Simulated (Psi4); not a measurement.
# AlNH₃O: single-point calculation

System: AlNH₃O, multiplicity 2, SMILES [NH2][Al][OH].
Method: PBE0/cc-pVDZ, UKS (Psi4 1.11).

The geometry comes from this level: PBE0-D4/def2-TZVP.

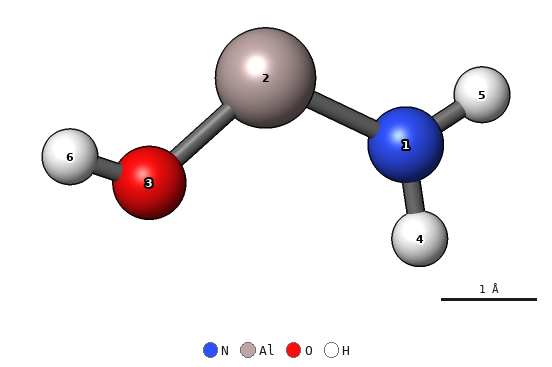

Fig. 1: The structure as given in the input (ball-and-stick view, seen at an oblique angle; atoms are numbered from 1 in the order of the input). Sticks mark near contacts. Bond lengths as drawn: Al–N 1.77 Å, Al–O 1.71 Å, H–N 1.01 Å and H–O 0.96 Å.

### The input (run.py)
```python
import psi4

psi4.set_memory(1600000000)
psi4.set_num_threads(1)
psi4.set_output_file('run.log', False)

molecule = psi4.geometry("""
0 2
N     -0.923900     0.240200    -0.760800
Al     0.595200     0.601300     0.070700
O      1.194100    -0.618500     1.101200
H     -1.434300    -0.623600    -0.657200
H     -1.394700     0.861600    -1.396800
H      2.005700    -0.525100     1.596800
units angstrom
symmetry c1
""")

options = {'basis': 'cc-pVDZ', 'reference': 'uks', 'scf_type': 'df', 'guess': 'sap'}
psi4.set_options(options)

result, w = psi4.energy('pbe0', return_wfn=True)
print('E =', round(result, 9))
for k, v in sorted(psi4.core.scalar_variables().items()):
    print(f'{k:45s} {v:18.10f}')
```

Hardware: 1 thread of Intel Xeon (Granite Rapids), 176 GiB of memory available, shared host.

Command:
```bash
python run.py
```

### Log
```
h
    h
    h

    -----------------------------------------------------------------------

    Memory:     1.5 GiB
    Threads:    1
                ecpint, einsums, f̶o̶r̶t̶e̶, gauxc, gcp, g̶d̶m̶a̶, geometric, g̶p̶u̶_̶d̶f̶c̶c̶,
                i̶n̶t̶e̶g̶r̶a̶t̶o̶r̶x̶x̶, i̶p̶i̶, libefp, m̶d̶i̶, m̶p̶2̶d̶, m̶r̶c̶c̶, ooo,
                o̶p̶e̶n̶f̶e̶r̶m̶i̶o̶n̶p̶s̶i̶4̶, pcmsolver, p̶s̶i̶4̶f̶o̶c̶k̶c̶i̶, p̶s̶i̶x̶a̶s̶,
                p̶y̶e̶i̶n̶s̶u̶m̶s̶, r̶e̶s̶p̶, s̶i̶m̶i̶n̶t̶, s̶n̶s̶m̶p̶2̶,
                v̶2̶r̶d̶m̶_̶c̶a̶s̶s̶c̶f̶

   => Loading Basis Set <=

    Name: CC-PVDZ
    Role: ORBITAL
    Keyword: BASIS

         ---------------------------------------------------------
                                   SCF
                              UKS Reference
                        1 Threads,   1525 MiB Core
         ---------------------------------------------------------

  ==> Geometry <==

    Molecular point group: c1
    Full point group: C1

    Geometry (in Angstrom), charge = 0, multiplicity = 2:

       Center              X                  Y                   Z               Mass
    ------------   -----------------  -----------------  -----------------  -----------------
         N           -1.280411442031     0.083452239351    -0.900907630127    14.003074004430
         AL           0.238688557969     0.444552239351    -0.069407630127    26.981538530000
         O            0.837588557969    -0.775247760649     0.961092369873    15.994914619570
         H           -1.790811442031    -0.780347760649    -0.797307630127     1.007825032230
         H           -1.751211442031     0.704852239351    -1.536907630127     1.007825032230
         H            1.649188557969    -0.681847760649     1.456692369873     1.007825032230

  Running in c1 symmetry.

  Rotational constants: A =      1.20143  B =      0.21392  C =      0.18159 [cm^-1]
  Rotational constants: A =  36018.08450  B =   6413.10815  C =   5443.82226 [MHz]
  Nuclear repulsion =   93.731213434316217

  Charge       = 0
  Multiplicity = 2
  Electrons    = 31
  Nalpha       = 16
  Nbeta        = 15

  ==> Algorithm <==

  SCF Algorithm Type is DF.
  DIIS enabled.
  MOM disabled.
  Fractional occupation disabled.
  Guess Type is SAP.
  Energy threshold   = 1.00e-06
  Density threshold  = 1.00e-06
  Integral threshold = 1.00e-12

  ==> Primary Basis <==

  Basis Set: CC-PVDZ
    Blend: CC-PVDZ
    Number of shells: 29
    Number of basis functions: 61
    Number of Cartesian functions: 64
    Spherical Harmonics?: true
    Max angular momentum: 2

  ==> DFT Potential <==

   => LibXC <=

    Version 7.1.2

   => Composite Functional: PBE0 <=

    PBE0 Hyb-GGA Exchange-Correlation Functional

    Deriv               =              1
    GGA                 =           TRUE
    Meta                =          FALSE

    Exchange Hybrid     =           TRUE
    MP2 Hybrid          =          FALSE

   => Exchange Functionals <=

    0.7500   Perdew, Burke & Ernzerhof

   => Exact (HF) Exchange <=

    0.2500               HF

   => Correlation Functionals <=

    1.0000   Perdew, Burke & Ernzerhof

   => LibXC Density Thresholds  <==

    XC_HYB_GGA_XC_PBEH:  1.00E-15

   => Molecular Quadrature <=

    Radial Scheme          =       TREUTLER
    Pruning Scheme         =           NONE
    Nuclear Scheme         =       TREUTLER

    Blocking Scheme        =         OCTREE
    BS radius alpha        =              1
    Pruning alpha          =              1
    Radial Points          =             75
    Spherical Points       =            302
    Total Points           =         131029
    Total Blocks           =           1035
    Max Points             =            256
    Max Functions          =             61
    Weights Tolerance      =       1.00E-15

   => Loading Basis Set <=

    Name: (CC-PVDZ AUX)
    Role: JKFIT
    Keyword: DF_BASIS_SCF

  ==> Integral Setup <==

  DFHelper Memory: AOs need 0.010 GiB; user supplied 0.926 GiB.
  SCF_SUBTYPE=INCORE selected. In-core MEM_DF algorithm will be used.
  Using in-core AOs.

  ==> MemDFJK: Density-Fitted J/K Matrices <==

    J tasked:                   Yes
    K tasked:                   Yes
    wK tasked:                   No
    Memory [MiB]:               948
    Algorithm:                 Core
    Schwarz Cutoff:           1E-12
    Mask sparsity (%):       0.0000
    Fitting Condition:        1E-10

   => Auxiliary Basis Set <=

  Basis Set: (CC-PVDZ AUX)
    Blend: CC-PVDZ-JKFIT
    Number of shells: 111
    Number of basis functions: 321
    Number of Cartesian functions: 367
    Spherical Harmonics?: true
    Max angular momentum: 3

  Cached 100.0% of DFT collocation blocks in 0.191 [GiB].

  Minimum eigenvalue in the overlap matrix is 1.7933243069E-02.
  Reciprocal condition number of the overlap matrix is 3.9834234891E-03.
    Using symmetric orthogonalization.

  ==> Pre-Iterations <==

  ==> SAP guess <==

   => Molecular Quadrature <=

    Radial Scheme          =       TREUTLER
    Pruning Scheme         =           NONE
    Nuclear Scheme         =       TREUTLER

    Blocking Scheme        =         OCTREE
    BS radius alpha        =              1
    Pruning alpha          =              1
    Radial Points          =             75
    Spherical Points       =            302
    Total Points           =         131029
    Total Blocks           =           1035
    Max Points             =            256
    Max Functions          =             61
    Weights Tolerance      =       1.00E-15

   -------------------------------------------------------
    Irrep   Nso     Nmo     Nalpha   Nbeta   Ndocc  Nsocc
   -------------------------------------------------------
     A         61      61      16      15      15       1
   -------------------------------------------------------
    Total      61      61      16      15      15       1
   -------------------------------------------------------

  ==> Iterations <==

                           Total Energy        Delta E     RMS |[F,P]|

   @DF-UKS iter   1:  -372.81004957540546   -3.72810e+02   2.58083e-02 ADIIS/DIIS
   @DF-UKS iter   2:  -369.82679215991192    2.98326e+00   4.13423e-02 ADIIS/DIIS
   @DF-UKS iter   3:  -373.96390112985421   -4.13711e+00   3.28133e-03 ADIIS/DIIS
   @DF-UKS iter   4:  -373.98792897644864   -2.40278e-02   1.67043e-03 ADIIS/DIIS
   @DF-UKS iter   5:  -373.99140902799110   -3.48005e-03   1.02305e-03 ADIIS/DIIS
   @DF-UKS iter   6:  -373.99325951477852   -1.85049e-03   1.70983e-04 ADIIS/DIIS
   @DF-UKS iter   7:  -373.99332655061306   -6.70358e-05   2.78942e-05 DIIS
   @DF-UKS iter   8:  -373.99333024646961   -3.69586e-06   1.14701e-05 DIIS
   @DF-UKS iter   9:  -373.99333082336204   -5.76892e-07   3.92774e-06 DIIS
   @DF-UKS iter  10:  -373.99333095141697   -1.28055e-07   1.19593e-06 DIIS
   @DF-UKS iter  11:  -373.99333095832213   -6.90517e-09   4.73209e-07 DIIS
  Energy and wave function converged.

  ==> Post-Iterations <==

   Electrons on quadrature grid:
      Nalpha   =   16.0000183406 ; deviation = 1.834e-05
      Nbeta    =   15.0000183702 ; deviation = 1.837e-05
      Ntotal   =   31.0000367108 ; deviation = 3.671e-05

   @Spin Contamination Metric:   2.235576137E-03
   @S^2 Expected:                7.500000000E-01
   @S^2 Observed:                7.522355761E-01
   @S   Expected:                5.000000000E-01
   @S   Observed:                5.000000000E-01

    Orbital Energies [Eh]
    ---------------------

    Alpha Occupied:

       1A    -56.166190     2A    -19.191940     3A    -14.357741
       4A     -4.182867     5A     -2.713417     6A     -2.713356
       7A     -2.709574     8A     -0.991550     9A     -0.841996
      10A     -0.508982    11A     -0.480482    12A     -0.419674
      13A     -0.357573    14A     -0.325415    15A     -0.260562
      16A     -0.203833

    Alpha Virtual:

      17A     -0.002750    18A      0.042368    19A      0.059177
      20A      0.127187    21A      0.147241    22A      0.153185
      23A      0.208660    24A      0.234908    25A      0.299863
      26A      0.307213    27A      0.319396    28A      0.320068
      29A      0.366591    30A      0.533574    31A      0.581975
      32A      0.672686    33A      0.684540    34A      0.735386
      35A      0.834531    36A      0.896427    37A      1.000153
      38A      1.044824    39A      1.089447    40A      1.178336
      41A      1.228284    42A      1.312979    43A      1.391908
      44A      1.450377    45A      1.512741    46A      1.674284
      47A      1.786872    48A      1.949450    49A      2.034386
      50A      2.083678    51A      2.147366    52A      2.184189
      53A      2.269226    54A      2.430521    55A      2.675089
      56A      2.764740    57A      2.808895    58A      2.949459
      59A      2.962772    60A      2.985875    61A      3.696131

    Beta Occupied:

       1A    -56.163602     2A    -19.189162     3A    -14.355962
       4A     -4.178342     5A     -2.710338     6A     -2.707654
       7A     -2.705742     8A     -0.984779     9A     -0.838953
      10A     -0.505457    11A     -0.477099    12A     -0.408717
      13A     -0.340081    14A     -0.323008    15A     -0.259966

    Beta Virtual:

      16A     -0.074704    17A      0.029499    18A      0.061319
      19A      0.070560    20A      0.137137    21A      0.152627
      22A      0.165520    23A      0.245206    24A      0.255149
      25A      0.311420    26A      0.334995    27A      0.350487
      28A      0.353158    29A      0.384127    30A      0.553803
      31A      0.588314    32A      0.677762    33A      0.688774
      34A      0.743782    35A      0.835955    36A      0.903396
      37A      1.008189    38A      1.047060    39A      1.097455
      40A      1.179080    41A      1.233163    42A      1.316979
      43A      1.392806    44A      1.453213    45A      1.515370
      46A      1.677667    47A      1.789485    48A      1.954308
      49A      2.038025    50A      2.085600    51A      2.149626
      52A      2.186588    53A      2.270661    54A      2.434164
      55A      2.682266    56A      2.772200    57A      2.811162
      58A      2.950351    59A      2.965538    60A      2.992888
      61A      3.698436

    Final Occupation by Irrep:
              A
    DOCC [    15 ]
    SOCC [     1 ]
    NA   [    16 ]
    NB   [    15 ]

  @DF-UKS Final Energy:  -373.99333095832213

   => Energetics <=

    Nuclear Repulsion Energy =             93.7312134343162171
    One-Electron Energy =                -703.9793085801695725
    Two-Electron Energy =                 262.8347555852061532
    DFT Exchange-Correlation Energy =     -26.5799913976749842
    Empirical Dispersion Energy =           0.0000000000000000
    VV10 Nonlocal Energy =                  0.0000000000000000
    Total Energy =                       -373.9933309583221330

  UHF NO Occupations:
  HONO-2 :   14  A 1.9996401
  HONO-1 :   15  A 1.9993296
  HONO-0 :   16  A 1.0000000
  LUNO+0 :   17  A 0.0006704
  LUNO+1 :   18  A 0.0003599
  LUNO+2 :   19  A 0.0000565
  LUNO+3 :   20  A 0.0000099

Computation Completed

Properties will be evaluated at   0.000000,   0.000000,   0.000000 [a0]

Properties computed using the SCF density matrix

 Multipole Moments:

 ------------------------------------------------------------------------------------
     Multipole            Electronic (a.u.)      Nuclear  (a.u.)        Total (a.u.)
 ------------------------------------------------------------------------------------

 L = 1.  Multiply by 2.5417464519 to convert [e a0] to [Debye]
 Dipole X            :          1.9959310           -1.9880953            0.0078357
 Dipole Y            :          1.3729345           -1.1262401            0.2466944
 Dipole Z            :          0.6290188           -0.7510462           -0.1220274
 Magnitude           :                                                    0.2753366

 ------------------------------------------------------------------------------------

	total time  =          4 seconds =       0.07 minutes
```

### Standard output
```
E = -373.993330958
CURRENT ENERGY                                   -373.9933309583
CURRENT REFERENCE ENERGY                         -373.9933309583
DD SOLVATION ENERGY                                 0.0000000000
DFT FUNCTIONAL TOTAL ENERGY                      -373.9933309583
DFT TOTAL ENERGY                                 -373.9933309583
DFT VV10 ENERGY                                     0.0000000000
DFT XC ENERGY                                     -26.5799913977
GRID ELECTRONS ALPHA                               16.0000183406
GRID ELECTRONS BETA                                15.0000183702
GRID ELECTRONS TOTAL                               31.0000367108
NUCLEAR REPULSION ENERGY                           93.7312134343
ONE-ELECTRON ENERGY                              -703.9793085802
PCM POLARIZATION ENERGY                             0.0000000000
PE ENERGY                                           0.0000000000
SCF ITERATION ENERGY                             -373.9933309583
SCF ITERATIONS                                     11.0000000000
SCF TOTAL ENERGY                                 -373.9933309583
TWO-ELECTRON ENERGY                               262.8347555852
XC GRID RADIAL POINTS                              75.0000000000
XC GRID SPHERICAL POINTS                          302.0000000000
XC GRID TOTAL POINTS                           131029.0000000000
```

### Results in brief

| quantity | value |
| --- | --- |
| outcome | converged |
| total energy | −373.993331 hartree |
| basis functions | 61 |
| ⟨S²⟩ | 0.752 |
| dipole moment | 0.70 D |
| wall time | 4.5 s |
| peak memory | 0.41 GiB |
